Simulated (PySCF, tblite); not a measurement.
# C3H5FO2: Lewis adducts

What do calculations give for the Lewis adducts of C3H5FO2 (`O=C(O)CCF`)?

Programs: tblite 0.8.0 and PySCF 2.14.0, with routines of our own; each step states its level. All values are computed. Atoms count from 0.

## 1. The system as given

11 atoms, charge 0, multiplicity 1; geometry from: start built from the parent or by distance geometry.

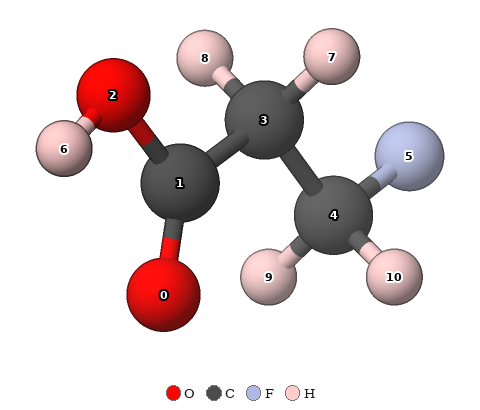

The starting geometry (oxygen red, carbon dark grey, fluorine light blue, hydrogen pink).

## 2. Relaxing the molecule with GFN2-xTB

What the job is given:

```
{"job": {"kind": "relax", "xc": "GFN2-xTB", "basis": "xTB"}, "charge": 0, "multiplicity": 1}
O      1.262800     0.278600    -1.353600
C      1.071100     0.122400    -0.176000
O      2.149700     0.086700     0.693100
C     -0.218500    -0.077700     0.540900
C     -1.369800    -0.067400    -0.406900
F     -2.536700    -0.255800     0.260800
H      2.914000     0.243200     0.103900
H     -0.336500     0.706000     1.313600
H     -0.187000    -1.063800     1.077400
H     -1.294300    -0.860600    -1.161500
H     -1.443900     0.893800    -0.943600
```

Launch:

```bash
OMP_NUM_THREADS=1 python redox_run.py task.json out
```

One launch serves the whole session: the jobs run in the order shown.

Output:

```text
step      E/eV     max force
  0    -594.32923    1.656
  1    -594.41255    0.409
  2    -594.42085    0.365
  3    -594.42791    0.413
  4    -594.43527    0.300
  5    -594.43906    0.147
  6    -594.44091    0.117
  7    -594.44193    0.123
  8    -594.44259    0.068
  9    -594.44283    0.035
 10    -594.44295    0.029
 11    -594.44309    0.037
 12    -594.44321    0.032
 13    -594.44331    0.026
 14    -594.44337    0.025
 15    -594.44342    0.025
 16    -594.44347    0.020
 17    -594.44350    0.019
 18    -594.44353    0.019
 19    -594.44356    0.017
 20    -594.44360    0.017
 21    -594.44363    0.018
 22    -594.44367    0.022
 23    -594.44370    0.018
 24    -594.44373    0.011
 25    -594.44374    0.007
```

Hardware: 1 thread of Arm Neoverse V1, shared host.

The steps of the relaxation:

```csv
step,energy from step 0 (eV),largest force (eV/Å)
0,0.0000,1.6557
1,-0.0833,0.4092
2,-0.0916,0.3648
3,-0.0987,0.4130
4,-0.1060,0.2999
5,-0.1098,0.1466
6,-0.1117,0.1175
7,-0.1127,0.1233
8,-0.1134,0.0683
9,-0.1136,0.0349
10,-0.1137,0.0290
11,-0.1139,0.0369
12,-0.1140,0.0315
13,-0.1141,0.0264
14,-0.1141,0.0247
15,-0.1142,0.0249
16,-0.1142,0.0200
17,-0.1143,0.0190
18,-0.1143,0.0186
19,-0.1143,0.0165
20,-0.1144,0.0175
21,-0.1144,0.0185
22,-0.1144,0.0222
23,-0.1145,0.0177
24,-0.1145,0.0109
25,-0.1145,0.0066
```

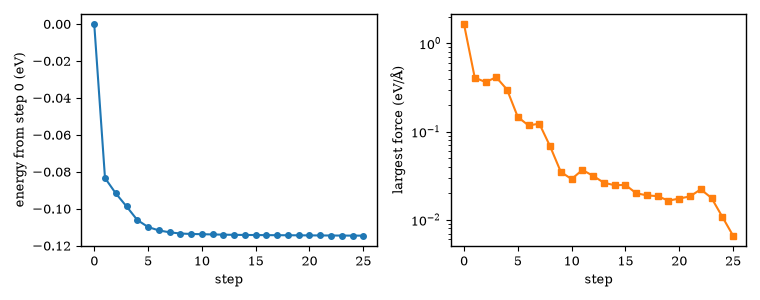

Energy and force, step by step.

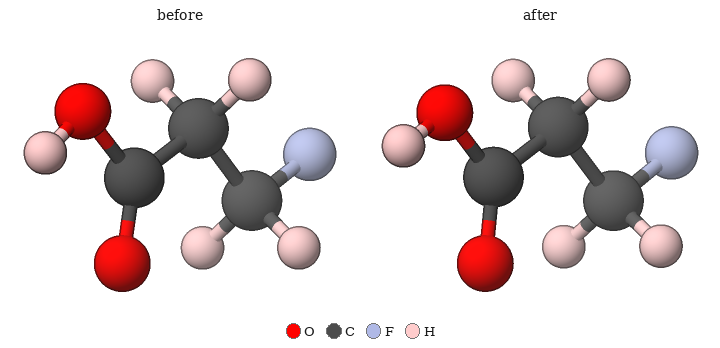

The geometry before (left) and after (right).

Close pairs (by a distance rule), those that changed most:

```csv
bond,before (Å),after (Å),change (Å)
C1–O2,1.386,1.337,-0.049
C3–C4,1.491,1.522,+0.031
C3–H8,1.123,1.092,-0.031
C1–C3,1.489,1.508,+0.019
C3–H7,1.107,1.092,-0.015
C4–F5,1.358,1.372,+0.014
C4–H10,1.103,1.094,-0.010
O2–H6,0.978,0.971,-0.007
```

The final coordinates are the input of the step that follows.

## 3. Vibrational analysis with GFN2-xTB

What the job is given:

```
{"job": {"kind": "ir", "xc": "GFN2-xTB", "basis": "xTB"}, "charge": 0, "multiplicity": 1}
O      1.221360     0.281676    -1.365671
C      1.097101     0.118322    -0.183181
O      2.133599     0.098739     0.660659
C     -0.208361    -0.088176     0.542020
C     -1.385371    -0.065639    -0.423412
F     -2.555891    -0.254732     0.266942
H      2.967112     0.232984     0.181654
H     -0.317642     0.696277     1.294221
H     -0.166611    -1.042993     1.071021
H     -1.310993    -0.869132    -1.161588
H     -1.463454     0.898015    -0.934591
```

Output:

```text
mode    cm-1     km/mol
  1      36.4      4.19
  2      74.2      4.14
  3     164.3      5.27
  4     357.2      0.67
  5     436.2     20.98
  6     514.2     20.01
  7     616.2     51.47
  8     655.8    178.52
  9     793.5     26.33
 10     917.0      4.57
 11    1022.3     21.79
 12    1038.4    115.16
 13    1084.3     11.64
 14    1131.0    260.98
 15    1148.6      4.25
 16    1208.9     10.21
 17    1233.1      1.24
 18    1280.1     95.96
 19    1340.3     89.87
 20    1430.3     26.40
 21    1451.8      0.40
 22    1799.6    481.10
 23    2961.7     10.00
 24    2970.9     15.47
 25    2980.0     12.04
 26    2992.8      9.31
 27    3442.0     37.27
ZPE 209.832  H(298)-E 229.529  G(298)-E 129.340 kJ/mol  S 336.04 J/(mol K)
```

The strongest bands and the atoms that carry them (share of the mass-weighted mode):

```csv
cm⁻¹,km/mol,atoms
616,51.5,"O0 30 %, O2 23 %, C1 14 %, C3 13 %"
656,178.5,"H6 65 %, O2 12 %, C1 11 %"
1038,115.2,"C4 46 %, F5 34 %"
1131,261.0,"O2 34 %, H6 26 %, C1 17 %"
1280,96.0,"C1 23 %, H9 17 %, H10 17 %, C3 14 %"
1340,89.9,"H10 20 %, H9 20 %, C3 19 %, C4 15 %"
1800,481.1,"C1 63 %, O0 35 %"
3442,37.3,H6 94 %
```

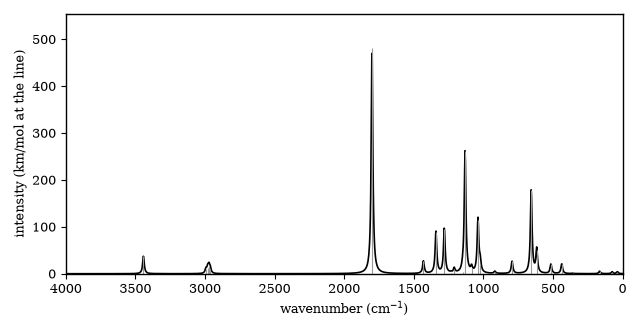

The infrared spectrum from these modes, unscaled. Lines are broadened to a width of 14 cm⁻¹ (Lorentzian).

## 4. Relaxing the molecule at PBE0-D3(BJ)/ma-def2-SVP

Settings changed since step 3:

```diff
@@ -1,2 +1,2 @@
-{"job": {"kind": "ir", "xc": "GFN2-xTB", "basis": "xTB"}, "charge": 0, "multiplicity": 1}
+{"job": {"xc": "PBE0", "basis": "ma-def2-SVP", "d3": "d3bj", "grid": 1, "kind": "geom"}, "charge": 0, "multiplicity": 1}
 O      1.221360     0.281676    -1.365671
```

Output:

```text
step   0  E = -366.99264234  max force = 0.015002
step   1  E = -366.99343279  max force = 0.002467
step   2  E = -366.99347506  max force = 0.000476
step   3  E = -366.99348270  max force = 0.001072
step   4  E = -366.99348336  max force = 0.000291
optimisation converged
```

It took 26 s on 1 thread of Arm Neoverse V1, shared host.

The steps of the relaxation:

```csv
step,energy from step 0 (eV),largest force component (eV/Å)
0,0.0000,0.7714
1,-0.0215,0.1269
2,-0.0227,0.0245
3,-0.0229,0.0551
4,-0.0229,0.0150
```

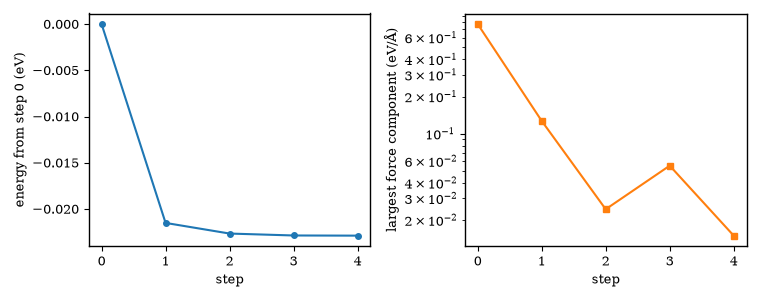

Energy and largest force along the relaxation.

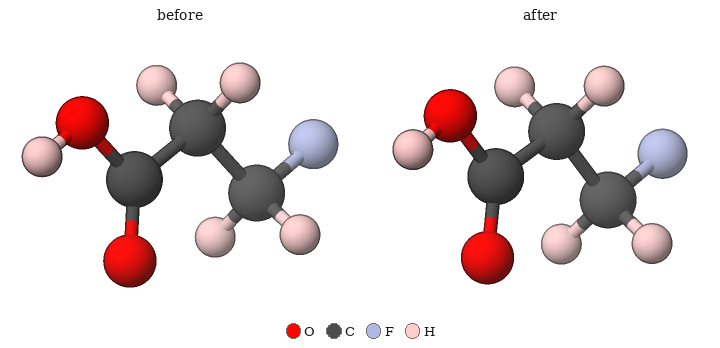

Before and after, at one scale.

Close pairs (by a distance rule), those that changed most:

```csv
bond,before (Å),after (Å),change (Å)
C3–C4,1.522,1.512,-0.011
C3–H7,1.092,1.102,+0.010
C3–H8,1.092,1.102,+0.010
C4–F5,1.372,1.380,+0.008
C4–H10,1.094,1.101,+0.007
C4–H9,1.094,1.101,+0.007
C1–C3,1.508,1.501,-0.006
O0–C1,1.200,1.205,+0.005
```

The end geometry stands in the next job.

```csv
at the end point,value
point group (found at 0.08 Å tolerance),Cs
"rotational constants (GHz, main isotopes)","9.639, 1.823, 1.563"
dipole moment (D),1.93
```

## 5. Harmonic vibrations (C₃H₅FO₂): PBE0-D3(BJ)/ma-def2-SVP

What the job is given:

```
{"job": {"xc": "PBE0", "basis": "ma-def2-SVP", "d3": "d3bj", "grid": 2, "kind": "hessian"}, "charge": 0, "multiplicity": 1}
O      1.292351     0.351990    -1.282736
C      1.096823     0.189081    -0.105168
O      2.075076     0.246396     0.806530
C     -0.238556    -0.097263     0.517827
C     -1.346639    -0.161217    -0.508807
F     -2.539408    -0.424632     0.133985
H      2.900878     0.434413     0.335040
H     -0.447896     0.679987     1.270402
H     -0.168869    -1.045615     1.074784
H     -1.165706    -0.959099    -1.245250
H     -1.446848     0.792253    -1.049776
```

Output:

```text
coarse grid: 9616 points
cycle   1  E = -366.7715364877  dE =  8.632e-01  |g| = 9.178e-01  |ddm| = 3.871e+00
cycle   2  E = -366.4376848129  dE =  3.339e-01  |g| = 1.624e+00  |ddm| = 2.835e+00
cycle   3  E = -366.9183829152  dE = -4.807e-01  |g| = 2.647e-01  |ddm| = 2.038e+00
cycle   4  E = -366.9309664830  dE = -1.258e-02  |g| = 7.830e-02  |ddm| = 3.033e-01
cycle   5  E = -366.9320175353  dE = -1.051e-03  |g| = 1.818e-02  |ddm| = 7.692e-02
cycle   6  E = -366.9320922469  dE = -7.471e-05  |g| = 4.177e-03  |ddm| = 2.316e-02
cycle   7  E = -366.9320959418  dE = -3.695e-06  |g| = 8.399e-04  |ddm| = 4.835e-03
final grid: 94504 points
cycle   8  E = -366.9934137420  dE = -1.711e-05  |g| = 1.100e-02  |ddm| = 4.462e-02
cycle   9  E = -366.9933731022  dE =  4.064e-05  |g| = 1.843e-02  |ddm| = 2.666e-02
cycle  10  E = -366.9934365050  dE = -6.340e-05  |g| = 2.207e-03  |ddm| = 1.811e-02
cycle  11  E = -366.9934374626  dE = -9.575e-07  |g| = 3.295e-04  |ddm| = 2.192e-03
cycle  12  E = -366.9934374804  dE = -1.782e-08  |g| = 1.162e-04  |ddm| = 3.948e-04
cycle  13  E = -366.9934374833  dE = -2.862e-09  |g| = 1.330e-05  |ddm| = 1.208e-04
cycle  14  E = -366.9934374833  dE = -3.536e-11  |g| = 3.391e-06  |ddm| = 2.371e-05
converged SCF energy = -366.9934374833

mode    cm-1
  1      51.9
  2     101.4
  3     179.1
  4     373.1
  5     466.5
  6     530.9
  7     651.3
  8     665.3
  9     806.9
 10     922.9
 11    1080.5
 12    1081.5
 13    1108.0
 14    1190.4
 15    1218.4
 16    1277.2
 17    1294.8
 18    1391.2
 19    1434.3
 20    1461.9
 21    1490.6
 22    1870.8
 23    3085.2
 24    3092.1
 25    3135.7
 26    3161.2
 27    3807.7
ZPE 220.894  H(298)-E 239.983  G(298)-E 141.093 kJ/mol  S 331.68 J/(mol K)
```

Run time: 4 min. Hardware: 1 thread of Arm Neoverse V1, shared host; peak memory 1.9 GiB.

Zero-point energy 220.89 kJ/mol (xTB gave 209.83).

## 6. Relaxing the molecule with GFN2-xTB

This step treats CH₃−, `[CH3-]`.

What the job is given:

```
{"job": {"kind": "relax", "xc": "GFN2-xTB", "basis": "xTB"}, "charge": -1, "multiplicity": 1}
C      0.027200     0.007900     0.267000
H      1.023800    -0.155000    -0.116000
H     -0.617000    -0.825100    -0.083400
H     -0.413600     0.981800    -0.113400
```

Output:

```text
step      E/eV     max force
  0    -101.02231    2.180
  1    -101.10069    1.383
  2    -101.16277    0.484
  3    -101.17135    0.432
  4    -101.17814    0.217
  5    -101.18012    0.077
  6    -101.18028    0.037
  7    -101.18031    0.011
  8    -101.18032    0.006
```

Hardware: 1 thread of Arm Neoverse V1, shared host.

The steps of the relaxation:

```csv
step,energy from step 0 (eV),largest force (eV/Å)
0,0.0000,2.1802
1,-0.0784,1.3834
2,-0.1405,0.4838
3,-0.1490,0.4321
4,-0.1558,0.2173
5,-0.1578,0.0771
6,-0.1580,0.0373
7,-0.1580,0.0106
8,-0.1580,0.0057
```

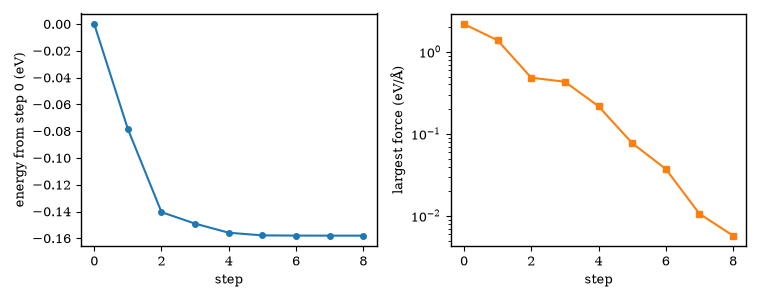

Energy and largest force along the relaxation.

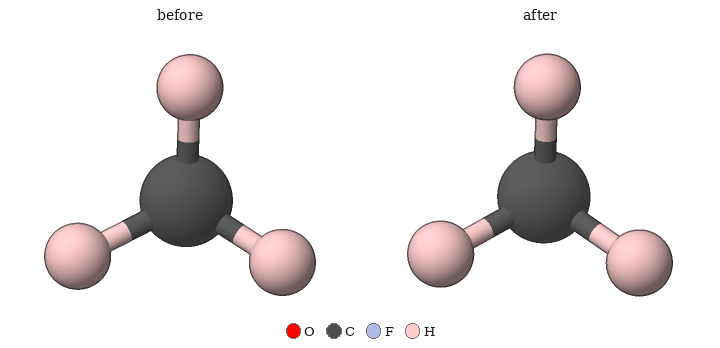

Before and after, at one scale.

Close pairs (by a distance rule), those that changed most:

```csv
bond,before (Å),after (Å),change (Å)
C0–H1,1.080,1.146,+0.066
C0–H2,1.110,1.146,+0.036
C0–H3,1.135,1.146,+0.011
```

The end geometry stands in the next job.

## 7. Harmonic vibrations with GFN2-xTB

What the job is given:

```
{"job": {"kind": "ir", "xc": "GFN2-xTB", "basis": "xTB"}, "charge": -1, "multiplicity": 1}
C      0.011892     0.008874     0.369951
H      1.020904    -0.134785    -0.154118
H     -0.622212    -0.813711    -0.114189
H     -0.390116     0.949167    -0.147352
```

Output:

```text
mode    cm-1     km/mol
  1    1317.2     37.16
  2    1605.1     87.76
  3    1605.7     87.93
  4    2337.7   1009.11
  5    2337.9   1008.14
  6    2465.8     84.13
ZPE 69.799  H(298)-E 79.759  G(298)-E 22.021 kJ/mol  S 193.66 J/(mol K)
```

Which atoms move in the most intense modes:

```csv
cm⁻¹,km/mol,atoms
1317,37.2,"H3 27 %, H1 27 %, H2 27 %, C0 18 %"
1605,87.8,"H3 43 %, H1 39 %, H2 10 %"
1606,87.9,"H2 52 %, H1 23 %, H3 19 %"
2338,1009.1,"H1 56 %, H3 32 %"
2338,1008.1,"H2 57 %, H3 30 %"
2466,84.1,"H2 33 %, H3 33 %, H1 33 %"
```

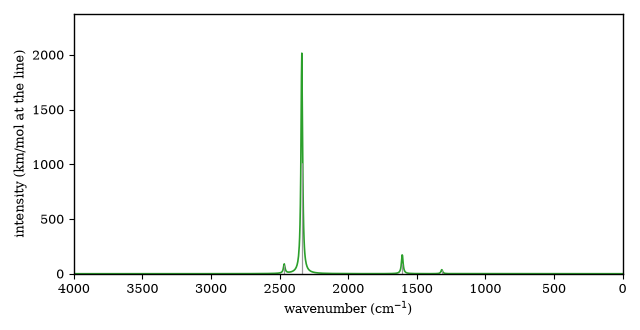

The infrared spectrum from these modes, unscaled. Lines are broadened to a width of 14 cm⁻¹ (Lorentzian).

## 8. Relaxing the molecule at PBE0-D3(BJ)/ma-def2-SVP

This step treats CH₃−, `[CH3-]`.

What the job is given:

```
{"job": {"xc": "PBE0", "basis": "ma-def2-SVP", "d3": "d3bj", "grid": 1, "kind": "geom"}, "charge": -1, "multiplicity": 1}
C      0.011892     0.008874     0.369951
H      1.020904    -0.134785    -0.154118
H     -0.622212    -0.813711    -0.114189
H     -0.390116     0.949167    -0.147352
```

Output:

```text
step   0  E = -39.74743337  max force = 0.028037
step   1  E = -39.74916749  max force = 0.012588
step   2  E = -39.74984340  max force = 0.004547
step   3  E = -39.74999671  max force = 0.002088
step   4  E = -39.75001481  max force = 0.000865
step   5  E = -39.75001674  max force = 0.000125
optimisation converged
```

Wall time 1.1 s (1 thread of Arm Neoverse V1, shared host).

The steps of the relaxation:

```csv
step,energy from step 0 (eV),largest force component (eV/Å)
0,0.0000,1.4417
1,-0.0472,0.6473
2,-0.0656,0.2338
3,-0.0698,0.1074
4,-0.0702,0.0445
5,-0.0703,0.0064
```

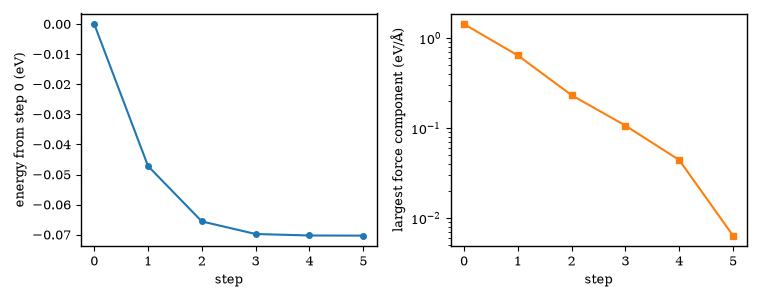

Energy and largest force along the relaxation.

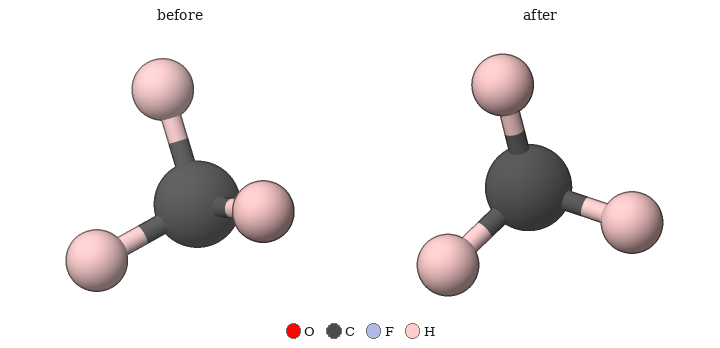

Before and after, at one scale.

Close pairs (by a distance rule), those that changed most:

```csv
bond,before (Å),after (Å),change (Å)
C0–H3,1.146,1.112,-0.034
C0–H1,1.146,1.112,-0.034
C0–H2,1.146,1.112,-0.034
```

The next job starts from the end point, and lists it.

```csv
at the end point,value
point group (found at 0.08 Å tolerance),C3v
"rotational constants (GHz, main isotopes)","252.2, 251.9, 153.6"
```

## 9. Harmonic vibrations (CH₃−): PBE0-D3(BJ)/ma-def2-SVP

What the job is given:

```
{"job": {"xc": "PBE0", "basis": "ma-def2-SVP", "d3": "d3bj", "grid": 2, "kind": "hessian"}, "charge": -1, "multiplicity": 1}
C      0.132473    -0.101303     0.226832
H      0.872309    -0.010293    -0.598983
H     -0.683927    -0.781647    -0.101811
H     -0.300412     0.903247     0.428426
```

Output:

```text
coarse grid: 2952 points
cycle   1  E = -39.6300159386  dE = -1.044e-01  |g| = 5.493e-01  |ddm| = 1.601e+00
cycle   2  E = -39.3359456765  dE =  2.941e-01  |g| = 1.016e+00  |ddm| = 2.922e+00
cycle   3  E = -39.7426731596  dE = -4.067e-01  |g| = 4.022e-02  |ddm| = 2.512e+00
cycle   4  E = -39.7435272893  dE = -8.541e-04  |g| = 8.000e-03  |ddm| = 1.727e-01
cycle   5  E = -39.7435428731  dE = -1.558e-05  |g| = 2.680e-03  |ddm| = 1.109e-02
cycle   6  E = -39.7435450008  dE = -2.128e-06  |g| = 7.346e-04  |ddm| = 3.839e-03
final grid: 27328 points
cycle   7  E = -39.7500081730  dE = -2.566e-06  |g| = 3.184e-03  |ddm| = 9.447e-03
cycle   8  E = -39.7500023860  dE =  5.787e-06  |g| = 5.374e-03  |ddm| = 8.905e-03
cycle   9  E = -39.7500113056  dE = -8.920e-06  |g| = 5.188e-05  |ddm| = 5.908e-03
cycle  10  E = -39.7500113081  dE = -2.477e-09  |g| = 1.952e-05  |ddm| = 2.224e-04
cycle  11  E = -39.7500113084  dE = -2.870e-10  |g| = 3.877e-06  |ddm| = 9.113e-05
cycle  12  E = -39.7500113084  dE = -1.455e-11  |g| = 8.003e-07  |ddm| = 1.861e-05
converged SCF energy = -39.7500113084

mode    cm-1
  1     792.4
  2    1402.7
  3    1403.3
  4    2930.6
  5    3040.5
  6    3042.0
ZPE 75.434  H(298)-E 85.600  G(298)-E 27.813 kJ/mol  S 193.82 J/(mol K)
```

Wall time 2.4 s (1 thread of Arm Neoverse V1, shared host).

Zero-point energy 75.43 kJ/mol (xTB gave 69.80).

## 10. Single point (C₃H₅FO₂): wB97X-D3(BJ)/ma-def2-TZVP

Geometry: PBE0-D3(BJ)/ma-def2-SVP.

What the job is given:

```
{"job": {"kind": "sp", "xc": "wB97X", "basis": "ma-def2-TZVP", "d3": "d3bj", "grid": 2}, "charge": 0, "multiplicity": 1}
O      1.292351     0.351990    -1.282736
C      1.096823     0.189081    -0.105168
O      2.075076     0.246396     0.806530
C     -0.238556    -0.097263     0.517827
C     -1.346639    -0.161217    -0.508807
F     -2.539408    -0.424632     0.133985
H      2.900878     0.434413     0.335040
H     -0.447896     0.679987     1.270402
H     -0.168869    -1.045615     1.074784
H     -1.165706    -0.959099    -1.245250
H     -1.446848     0.792253    -1.049776
```

Output:

```text
coarse grid: 9616 points
cycle   1  E = -367.6690252547  dE =  1.070e+00  |g| = 1.062e+00  |ddm| = 2.354e+00
cycle   2  E = -367.5895620314  dE =  7.946e-02  |g| = 1.348e+00  |ddm| = 1.511e+00
cycle   3  E = -367.8772728100  dE = -2.877e-01  |g| = 1.254e-01  |ddm| = 8.523e-01
cycle   4  E = -367.8793359667  dE = -2.063e-03  |g| = 6.952e-02  |ddm| = 1.035e-01
cycle   5  E = -367.8801539963  dE = -8.180e-04  |g| = 1.150e-02  |ddm| = 5.313e-02
cycle   6  E = -367.8801872753  dE = -3.328e-05  |g| = 4.076e-03  |ddm| = 1.688e-02
cycle   7  E = -367.8801916396  dE = -4.364e-06  |g| = 1.387e-03  |ddm| = 6.040e-03
final grid: 94504 points
cycle   8  E = -367.8799282717  dE = -6.122e-05  |g| = 5.300e-03  |ddm| = 4.486e-02
cycle   9  E = -367.8799280378  dE =  2.338e-07  |g| = 5.471e-03  |ddm| = 6.274e-03
cycle  10  E = -367.8799325826  dE = -4.545e-06  |g| = 7.113e-04  |ddm| = 3.333e-03
cycle  11  E = -367.8799326589  dE = -7.628e-08  |g| = 3.950e-04  |ddm| = 5.953e-04
cycle  12  E = -367.8799326860  dE = -2.710e-08  |g| = 7.245e-05  |ddm| = 3.452e-04
cycle  13  E = -367.8799326876  dE = -1.524e-09  |g| = 2.788e-05  |ddm| = 1.035e-04
converged SCF energy = -367.8799326876
```

Wall time 12 s (1 thread of Arm Neoverse V1, shared host).

(Continued in part 2 of 3.)
